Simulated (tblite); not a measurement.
## Geometry relaxation, with input and output: C₃H₈O₃SSi

- system: C₃H₈O₃SSi
- method: GFN2-xTB geometry optimisation, gas phase (tblite 0.8.0)

It belongs to a series of runs on one base structure; here: H on C replaced by SOCH3.

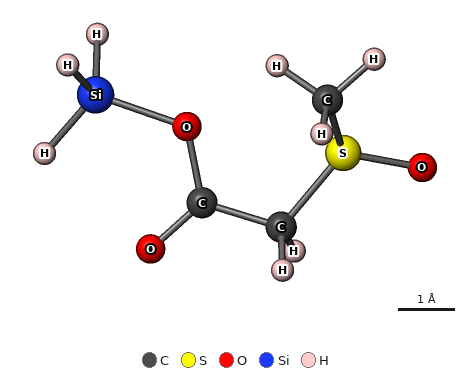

The structure as given in the input (ball-and-stick view, seen at a tilt). Bond lengths as drawn: C–C 1.50 Å, C–H 1.10 to 1.13 Å, C–O 1.26 to 1.41 Å, C–S 1.76 Å, H–Si 1.46 to 1.47 Å, O–S 1.50 Å and O–Si 1.75 Å.

**Summary**

| quantity | value |
| --- | --- |
| outcome | converged |
| total energy | −754.3349 eV |
| hardware | 1 CPU thread, shared host |
| wall time | 2.2 s |
| peak memory | 0.18 GiB |

**Input file**
```
{"job": {"kind": "relax", "xc": "GFN2-xTB", "basis": "xTB"}, "charge": 0, "multiplicity": 1}
C     -1.858600     1.178000     0.571700
S     -1.715800    -0.570600     0.725600
O     -2.903200    -1.308500     1.263100
C     -0.833800    -1.382400    -0.565200
C      0.582000    -0.915800    -0.700200
O      1.346400    -1.388400    -1.582400
O      1.019100     0.096100     0.171900
Si     2.657400     0.692200     0.055600
H     -2.534500     1.554800     1.388100
H     -0.897800     1.688200     0.747000
H     -2.238100     1.522900    -0.425500
H     -0.724600    -2.470200    -0.264000
H     -1.295300    -1.288300    -1.559000
H      3.478400    -0.118700    -0.855600
H      3.197900     0.637400     1.411600
H      2.713000     2.082200    -0.394100
```

The first line tells a small driver script what to run in tblite; the rest is the geometry in Å.

Run as:
```bash
OMP_NUM_THREADS=1 python <driver script> task.json out
```

**Log**
```
step      E/eV     max force
  0    -752.19423    6.781
  1    -753.11875    4.209
  2    -753.50360    2.854
  3    -753.67265    1.081
  4    -753.76975    0.756
  5    -753.83121    0.846
  6    -753.89583    0.816
  7    -753.95808    0.685
  8    -754.00721    0.680
  9    -754.04784    0.631
 10    -754.08601    0.429
 11    -754.10775    0.432
 12    -754.12035    0.266
 13    -754.12727    0.211
 14    -754.13236    0.188
 15    -754.13777    0.194
 16    -754.14301    0.191
 17    -754.14740    0.249
 18    -754.15184    0.251
 19    -754.15679    0.207
 20    -754.16209    0.183
 21    -754.16731    0.187
 22    -754.17191    0.196
 23    -754.17551    0.148
 24    -754.17823    0.139
 25    -754.18059    0.120
 26    -754.18280    0.107
 27    -754.18461    0.104
 28    -754.18603    0.092
 29    -754.18739    0.101
 30    -754.18904    0.109
 31    -754.19109    0.124
 32    -754.19331    0.107
 33    -754.19539    0.135
 34    -754.19742    0.159
 35    -754.19969    0.139
 36    -754.20208    0.119
 37    -754.20409    0.121
 38    -754.20567    0.125
 39    -754.20724    0.107
 40    -754.20938    0.107
 41    -754.21224    0.117
 42    -754.21510    0.105
 43    -754.21713    0.098
 44    -754.21842    0.092
 45    -754.21972    0.092
 46    -754.22128    0.096
 47    -754.22269    0.097
 48    -754.22363    0.159
 49    -754.22451    0.084
 50    -754.22545    0.073
 51    -754.22785    0.086
 52    -754.22900    0.084
 53    -754.23069    0.099
 54    -754.23196    0.129
 55    -754.23366    0.099
 56    -754.23639    0.164
 57    -754.23964    0.241
 58    -754.24431    0.161
 59    -754.24752    0.212
 60    -754.24993    0.203
 61    -754.25146    0.262
 62    -754.25476    0.199
 63    -754.25775    0.424
 64    -754.26331    0.165
 65    -754.26584    0.308
 66    -754.26799    0.114
 67    -754.26911    0.107
 68    -754.27053    0.214
 69    -754.27221    0.198
 70    -754.27505    0.233
 71    -754.27790    0.135
 72    -754.27884    0.525
 73    -754.28249    0.130
 74    -754.28474    0.133
 75    -754.28888    0.229
 76    -754.29053    0.159
 77    -754.29247    0.136
 78    -754.29359    0.146
 79    -754.29460    0.085
 80    -754.29576    0.122
 81    -754.29665    0.088
 82    -754.29732    0.095
 83    -754.29785    0.071
 84    -754.29867    0.094
 85    -754.29924    0.097
 86    -754.29970    0.129
 87    -754.30034    0.126
 88    -754.30152    0.123
 89    -754.30334    0.117
 90    -754.30536    0.111
 91    -754.30739    0.111
 92    -754.30874    0.076
 93    -754.30986    0.095
 94    -754.31104    0.114
 95    -754.31182    0.088
 96    -754.31236    0.072
 97    -754.31274    0.057
 98    -754.31305    0.033
 99    -754.31329    0.030
100    -754.31357    0.029
101    -754.31383    0.034
102    -754.31411    0.037
103    -754.31440    0.045
104    -754.31468    0.043
105    -754.31498    0.044
106    -754.31544    0.047
107    -754.31611    0.063
108    -754.31681    0.073
109    -754.31727    0.062
110    -754.31759    0.048
111    -754.31803    0.049
112    -754.31886    0.080
113    -754.32024    0.114
114    -754.32191    0.147
115    -754.32329    0.139
116    -754.32397    0.099
117    -754.32411    0.127
118    -754.32478    0.042
119    -754.32507    0.081
120    -754.32549    0.076
121    -754.32587    0.059
122    -754.32631    0.039
123    -754.32656    0.025
124    -754.32672    0.025
125    -754.32681    0.030
126    -754.32689    0.029
127    -754.32708    0.031
128    -754.32724    0.033
129    -754.32742    0.032
130    -754.32754    0.030
131    -754.32764    0.022
132    -754.32775    0.022
133    -754.32786    0.033
134    -754.32805    0.038
135    -754.32839    0.044
136    -754.32881    0.058
137    -754.32924    0.050
138    -754.32956    0.041
139    -754.32972    0.026
140    -754.32982    0.019
141    -754.32988    0.017
142    -754.32992    0.018
143    -754.32996    0.020
144    -754.33001    0.022
145    -754.33008    0.026
146    -754.33018    0.028
147    -754.33033    0.030
148    -754.33050    0.033
149    -754.33064    0.038
150    -754.33074    0.032
151    -754.33082    0.036
152    -754.33092    0.031
153    -754.33104    0.031
154    -754.33124    0.026
155    -754.33145    0.032
156    -754.33170    0.036
157    -754.33207    0.064
158    -754.33236    0.036
159    -754.33284    0.047
160    -754.33334    0.052
161    -754.33368    0.049
162    -754.33406    0.035
163    -754.33431    0.032
164    -754.33446    0.038
165    -754.33463    0.034
166    -754.33475    0.032
167    -754.33485    0.026
168    -754.33491    0.010
169    -754.33493    0.008
```

**Trajectory as extended XYZ (Å, eV, eV/Å), 7 of the 170 frames kept, from step=0 to step=169**
```
16
Properties=species:S:1:pos:R:3:forces:R:3 step=0 energy=-752.19423
C    -1.8586    1.1780    0.5717   -1.5900   2.7340  -1.4720
S    -1.7158   -0.5706    0.7256    2.0300  -1.5740   6.2760
O    -2.9032   -1.3085    1.2631   -0.3190   0.7580  -1.9370
C    -0.8338   -1.3824   -0.5652    0.3160  -1.0590  -2.1250
C     0.5820   -0.9158   -0.7002    3.4560   0.7080  -1.3530
O     1.3464   -1.3884   -1.5824   -2.6510   1.6110   3.0530
O     1.0191    0.0961    0.1719    0.2690  -1.6490  -2.0070
Si    2.6574    0.6922    0.0556   -0.2590  -0.5440   0.0190
H    -2.5345    1.5548    1.3881    0.4050  -0.6270  -0.8790
H    -0.8978    1.6882    0.7470   -0.1800  -0.8440  -0.1550
H    -2.2381    1.5229   -0.4255    0.0660  -0.0720   0.7730
H    -0.7246   -2.4702   -0.2640   -0.5460   1.0260  -0.3390
H    -1.2953   -1.2883   -1.5590    0.0760  -0.4000  -0.0160
H     3.4784   -0.1187   -0.8556   -0.2950   0.1080   0.2010
H     3.1979    0.6374    1.4116   -0.3160  -0.1400   0.0350
H     2.7130    2.0822   -0.3941   -0.4610  -0.0390  -0.0740
16
Properties=species:S:1:pos:R:3:forces:R:3 step=28 energy=-754.18603
C    -1.7700    1.1057    0.5387    0.0300   0.0380   0.0060
S    -1.5437   -0.6307    1.1154   -0.0090   0.0600   0.0230
O    -2.8905   -1.1998    1.1120    0.0570  -0.0700   0.0160
C    -0.7917   -1.2795   -0.4667   -0.0350   0.0230   0.0540
C     0.6287   -0.8662   -0.7583   -0.0260  -0.0060  -0.0010
O     1.2498   -1.3067   -1.6859    0.0200   0.0180  -0.0280
O     1.1298    0.0148    0.0946    0.0080  -0.0450  -0.0080
Si    2.6683    0.6721    0.0740   -0.0210  -0.0070   0.0110
H    -2.4625    1.5817    1.2253   -0.0030  -0.0120   0.0250
H    -0.8096    1.6016    0.5780    0.0600   0.0350  -0.0570
H    -2.1866    1.1209   -0.4619    0.0020   0.0050  -0.0070
H    -0.8372   -2.3678   -0.3877    0.0340   0.0020  -0.0210
H    -1.4474   -0.9878   -1.2871    0.0260  -0.0090  -0.0560
H     3.5999   -0.0553   -0.7761   -0.0710  -0.0210   0.0310
H     2.9933    0.5716    1.4922   -0.0330   0.0260  -0.0200
H     2.4618    2.0343   -0.4178   -0.0390  -0.0360   0.0330
16
Properties=species:S:1:pos:R:3:forces:R:3 step=56 energy=-754.23639
C    -1.6695    1.1142    0.4577   -0.0020  -0.0260   0.0720
S    -1.3541   -0.5876    1.1033    0.0220   0.1220   0.0360
O    -2.6817   -1.1332    1.3653   -0.0680  -0.1020  -0.0450
C    -0.8176   -1.3004   -0.5340    0.0380  -0.0600  -0.0830
C     0.5724   -0.8291   -0.8505    0.0460  -0.0990   0.0560
O     1.1216   -0.9781   -1.9050    0.0120   0.0720  -0.1470
O     1.1432   -0.2374    0.1873    0.0420   0.0790   0.1150
Si    2.5719    0.6190    0.1916    0.0230  -0.0200  -0.0210
H    -2.1897    1.6395    1.2530   -0.0150   0.0410  -0.0450
H    -0.7231    1.5995    0.2523   -0.0180  -0.0260  -0.0580
H    -2.3005    1.0592   -0.4233    0.0310   0.0430   0.0330
H    -0.8144   -2.3841   -0.4151   -0.0010  -0.0520   0.0330
H    -1.4931   -1.0583   -1.3530   -0.1010   0.0240   0.0530
H     3.6151   -0.0727   -0.5558   -0.0430   0.0130   0.0500
H     2.7713    0.6502    1.6370   -0.0130   0.0250  -0.1000
H     2.2406    1.9080   -0.4223    0.0480  -0.0330   0.0500
16
Properties=species:S:1:pos:R:3:forces:R:3 step=84 energy=-754.29867
C    -1.6594    1.0910    0.3845   -0.0300  -0.0230  -0.0500
S    -1.3864   -0.5866    1.1042   -0.0150   0.0090  -0.0020
O    -2.7219   -1.1359    1.3087   -0.0100  -0.0130   0.0160
C    -0.7710   -1.3655   -0.4938    0.0210   0.0030   0.0020
C     0.4688   -0.6325   -0.8834   -0.0180   0.0440   0.0450
O     0.6995   -0.1730   -1.9680    0.0070   0.0120  -0.0930
O     1.2758   -0.4689    0.1595    0.0160  -0.0040   0.0540
Si    2.6079    0.5220    0.2333    0.0130  -0.0150  -0.0180
H    -1.8828    1.7717    1.2002   -0.0090  -0.0210  -0.0070
H    -0.7642    1.4112   -0.1340    0.0040   0.0400   0.0110
H    -2.5047    1.0413   -0.2944    0.0160   0.0070   0.0090
H    -0.5455   -2.3963   -0.2270   -0.0100  -0.0300  -0.0020
H    -1.5356   -1.3314   -1.2669   -0.0040   0.0000   0.0160
H     3.7492   -0.2106   -0.2998   -0.0090  -0.0080  -0.0100
H     2.6071    0.7209    1.6745    0.0340   0.0000   0.0330
H     2.3556    1.7516   -0.5089   -0.0060  -0.0010  -0.0050
16
Properties=species:S:1:pos:R:3:forces:R:3 step=113 energy=-754.32024
C    -1.7859    1.0821    0.3733    0.0430   0.0710  -0.0590
S    -1.4979   -0.5739    1.1244    0.0270  -0.0260  -0.0360
O    -2.8144   -1.1907    1.2289   -0.0480  -0.0270   0.0310
C    -0.7413   -1.3239   -0.4261   -0.0110   0.0020  -0.0130
C     0.4842   -0.5532   -0.7857    0.0290  -0.0270  -0.0370
O     0.7256   -0.0995   -1.8738   -0.0170  -0.0130   0.1120
O     1.2850   -0.3838    0.2612    0.0640   0.0650  -0.0370
Si    2.7083    0.4858    0.1734    0.0350  -0.0760  -0.0160
H    -2.2550    1.7130    1.1227   -0.0090  -0.0320  -0.0180
H    -0.8258    1.4985    0.0877   -0.0330   0.0270   0.0000
H    -2.4375    0.9859   -0.4899    0.0150  -0.0030   0.0460
H    -0.4847   -2.3449   -0.1436   -0.0070   0.0200  -0.0020
H    -1.4728   -1.3276   -1.2323    0.0010  -0.0170   0.0220
H     3.6832   -0.3123   -0.5657   -0.0550   0.0400   0.0090
H     2.9761    0.5847    1.6012   -0.0370  -0.0100  -0.0160
H     2.4453    1.7686   -0.4671    0.0030   0.0070   0.0150
16
Properties=species:S:1:pos:R:3:forces:R:3 step=141 energy=-754.32988
C    -1.8757    1.0924    0.3020    0.0000  -0.0010  -0.0010
S    -1.5261   -0.5125    1.1392    0.0040   0.0050   0.0160
O    -2.8150   -1.1828    1.2632   -0.0040   0.0020  -0.0070
C    -0.7104   -1.3142   -0.3563    0.0010  -0.0010  -0.0040
C     0.4734   -0.4971   -0.7464   -0.0050   0.0020   0.0120
O     0.6139    0.0618   -1.8019    0.0100   0.0010   0.0000
O     1.3562   -0.4074    0.2419    0.0050  -0.0080   0.0090
Si    2.7926    0.4277    0.1494    0.0010   0.0020  -0.0050
H    -2.5144    1.6689    0.9641    0.0050   0.0020  -0.0050
H    -0.9378    1.6121    0.1410   -0.0050  -0.0070  -0.0040
H    -2.3848    0.9172   -0.6393   -0.0030   0.0030   0.0050
H    -0.4051   -2.2996   -0.0079   -0.0070  -0.0020   0.0020
H    -1.4416   -1.3972   -1.1568    0.0020  -0.0030  -0.0080
H     3.6716   -0.2785   -0.7745   -0.0010   0.0070  -0.0030
H     3.1597    0.3219    1.5533    0.0050  -0.0090  -0.0010
H     2.5358    1.7963   -0.2825   -0.0090   0.0080  -0.0030
16
Properties=species:S:1:pos:R:3:forces:R:3 step=169 energy=-754.33493
C    -1.8981    1.1018    0.2318   -0.0020  -0.0040  -0.0040
S    -1.5613   -0.4666    1.1389    0.0030  -0.0040  -0.0040
O    -2.8485   -1.1424    1.2485   -0.0020   0.0030   0.0020
C    -0.6967   -1.3210   -0.3033    0.0020  -0.0010  -0.0020
C     0.4971   -0.5168   -0.6826   -0.0030   0.0010   0.0050
O     0.6248    0.0886   -1.7155    0.0010   0.0010  -0.0080
O     1.4093   -0.4840    0.2804    0.0050  -0.0020   0.0000
Si    2.8058    0.4169    0.1482   -0.0010  -0.0020   0.0050
H    -2.5078    1.7252    0.8781    0.0000   0.0050   0.0020
H    -0.9558    1.5928    0.0178   -0.0060   0.0000   0.0000
H    -2.4366    0.8876   -0.6849    0.0020  -0.0010   0.0030
H    -0.4091   -2.2949    0.0885    0.0000  -0.0010   0.0000
H    -1.4056   -1.4235   -1.1215    0.0000   0.0020   0.0010
H     3.5893   -0.0734   -0.9778   -0.0030  -0.0010   0.0030
H     3.3523    0.1007    1.4587    0.0020   0.0020  -0.0040
H     2.4335    1.8180   -0.0170    0.0020   0.0020   0.0010
```

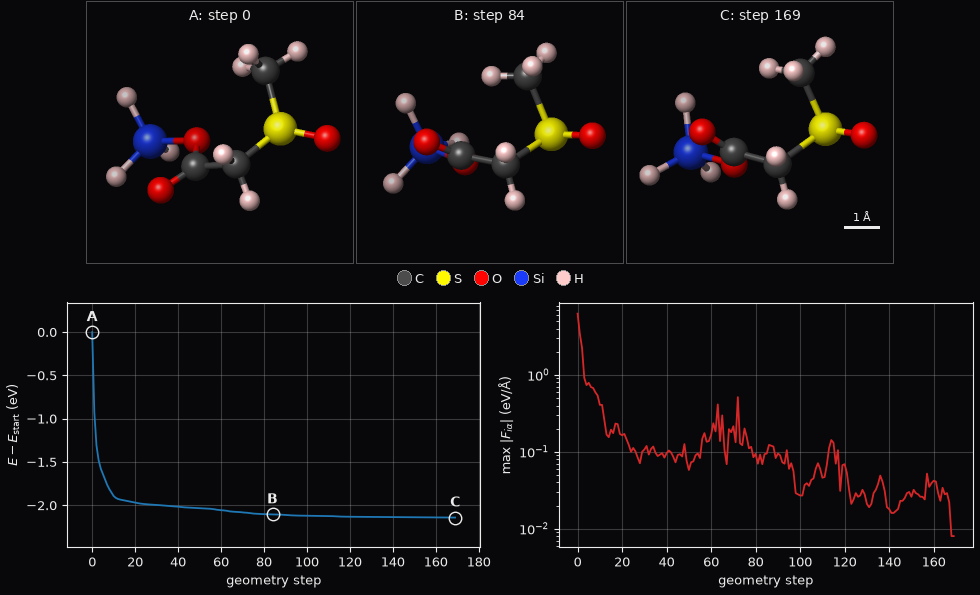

Frames of the relaxation (ball-and-stick view, seen at a tilt) above the curves, on which the letters mark them (steps are counted from 0).

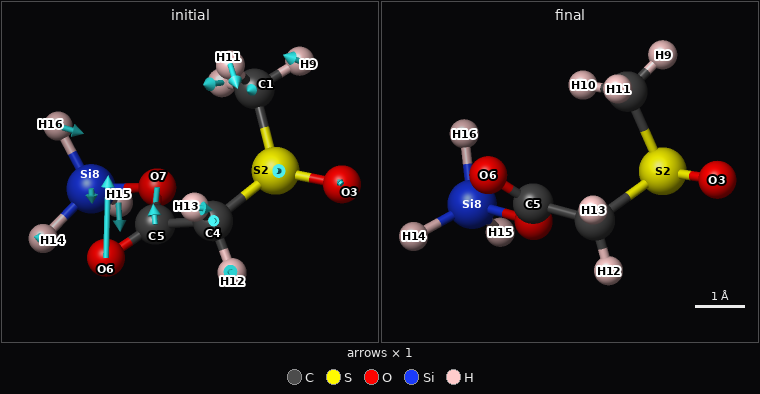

Before (left) and after (right) the relaxation, at one scale (ball-and-stick view, seen at a tilt). The teal arrows give the displacements, at true length. After 169 geometry steps the energy has fallen by 2.141 eV. Largest force component: 6.3 eV/Å at the start, 0.008 eV/Å at the end. The largest move after the best rigid fit is that of O6, 1.71 Å. Largest moves by element: O 1.71 Å, H 0.68 Å, S 0.45 Å, C 0.43 Å, Si 0.33 Å. Among the contacts that change: S2–C4 1.762 → 1.886 Å, C1–S2 1.761 → 1.843 Å, O7–Si8 1.747 → 1.667 Å, C5–O7 1.406 → 1.327 Å. Among the angles that change: C1–S2–C4 115.7° → 95.3°, C1–S2–O3 117.1° → 105.7°, O3–S2–C4 115.6° → 104.6°. (Atoms are counted from 1 in the order of the input.)

Hardware used: one thread of Arm Neoverse N1. The machine was shared with other jobs.
